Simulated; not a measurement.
# ZnBr₂: crystal structure

ZnBr₂ in the cubic space group Fm3̄m, with a = 6.621 Å. This is the relaxed structure, by PBEsol.

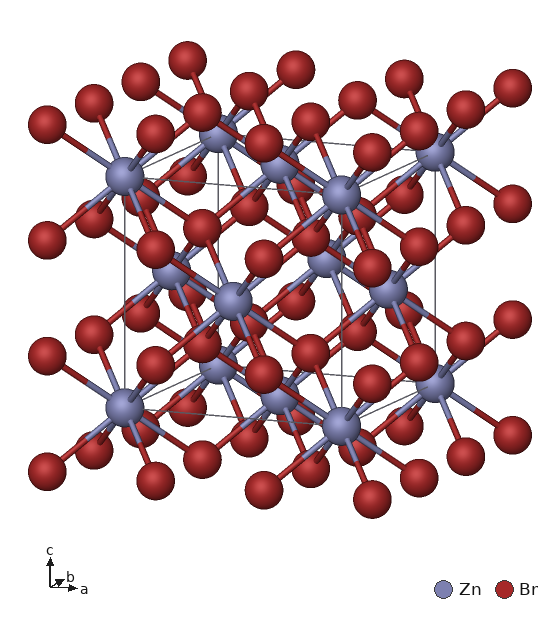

Thin lines mark the conventional cell. Atoms beyond the cell are drawn where they complete the neighbours of those inside.

## Questions

1. How many Br atoms surround each Zn, and how are they arranged?
2. And seen from Br: to which atoms is it bound?
3. Which formula do these two numbers give?

## Answers

1. Eight Br, at the corners of a regular cube, 2.87 Å away.
2. To four Zn.
3. Each Zn has 8 bonds to Br and each Br has 4 to Zn, so there are 8/4 = 2 Br for each Zn: ZnBr₂.

This arrangement was built for the calculation; it isn't taken from a measured crystal.

The run (cell relaxation, PBEsol, ZnBr2, 3 atoms, k-mesh 12×12×12, cutoff 420 eV) took 15 s on 2 threads of Arm Neoverse V2, shared host.
